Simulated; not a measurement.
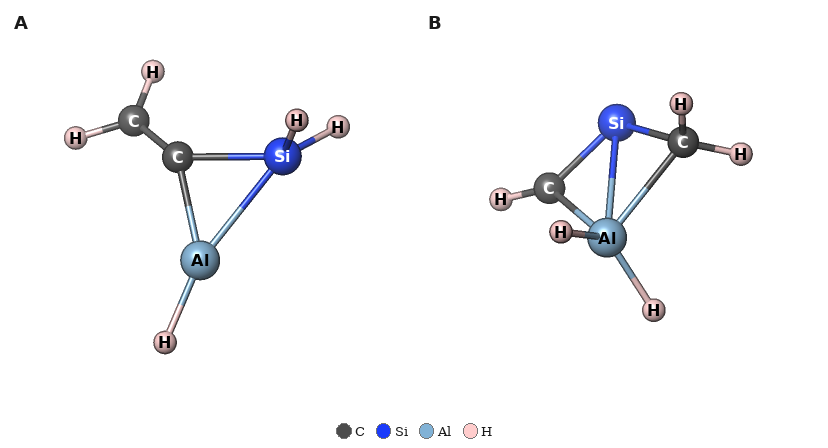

2 stationary structures of one formula. Geometries: PBE0-D4/def2-TZVP. Electronic energies: RHF-CCSD(T) (frozen core)/def2-TZVPP, without zero-point energy. No frequency run is at hand to confirm each as a minimum. Each is one conformer, not always the lowest.

Which structure is the most stable?

A is lowest; B lies 9.0 kcal/mol above it.

Give E(B) − E(A) in kcal/mol at these levels too: PBE0-D4/def2-TZVPP; ωB97M-V/def2-TZVPP; B3LYP-D4/def2-TZVPP; PBE-D4/def2-TZVPP; r2SCAN-D4/def2-TZVPP; RHF-CCSD(T) (frozen core)/def2-TZVPP.

```json
{"level": "PBE0-D4/def2-TZVPP", "E(B) − E(A) (kcal/mol)": "+13.3"}
{"level": "ωB97M-V/def2-TZVPP", "E(B) − E(A) (kcal/mol)": "+12.1"}
{"level": "B3LYP-D4/def2-TZVPP", "E(B) − E(A) (kcal/mol)": "+12.5"}
{"level": "PBE-D4/def2-TZVPP", "E(B) − E(A) (kcal/mol)": "+8.8"}
{"level": "r2SCAN-D4/def2-TZVPP", "E(B) − E(A) (kcal/mol)": "+8.6"}
{"level": "RHF-CCSD(T) (frozen core)/def2-TZVPP", "E(B) − E(A) (kcal/mol)": "+9.0"}
```

Cost: 12 timed runs behind this (inputs of 9 atoms) needed 1.4 to 38 s of wall time each (median 2.7 s), on 2 threads of Intel Xeon Platinum 8559C. The hosts were shared with other jobs. The program was a development build.
